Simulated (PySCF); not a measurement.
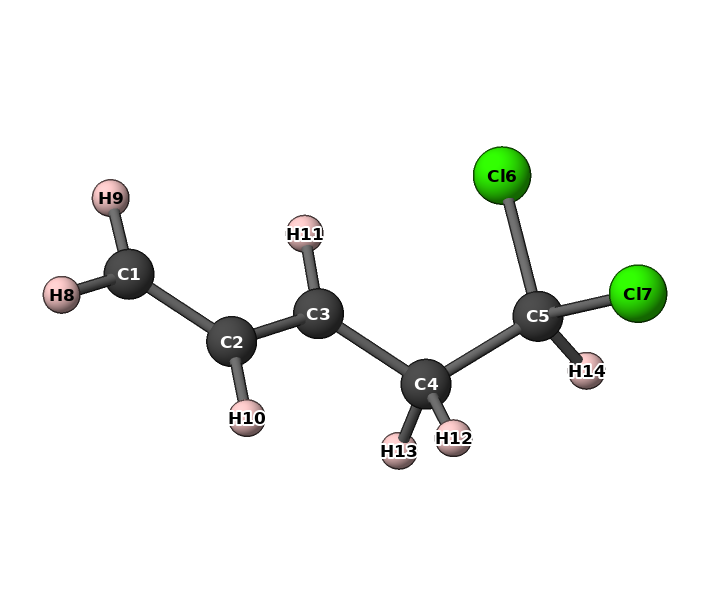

The questions are on isotropic NMR shieldings of the Cl atoms. Charge +1, singlet. Geometry: an image of a reaction path computed with GFN2-xTB, not a minimum. Level of theory: GIAO PBE0/pcSseg-1 NMR shielding, non-relativistic, gas phase (PySCF 2.14.0).

List the isotropic NMR shieldings of the Cl atoms.

| atom | σ (ppm) |
| --- | --- |
| Cl6 | 654.7 |
| Cl7 | 496.3 |

Run time: the PBE0/pcSseg-1 NMR shielding run behind this (14 atoms in its input) needed 12 s of wall time on one thread of AMD EPYC 9R14, with a peak memory of 0.88 GiB. The host was shared, so the time is rough.
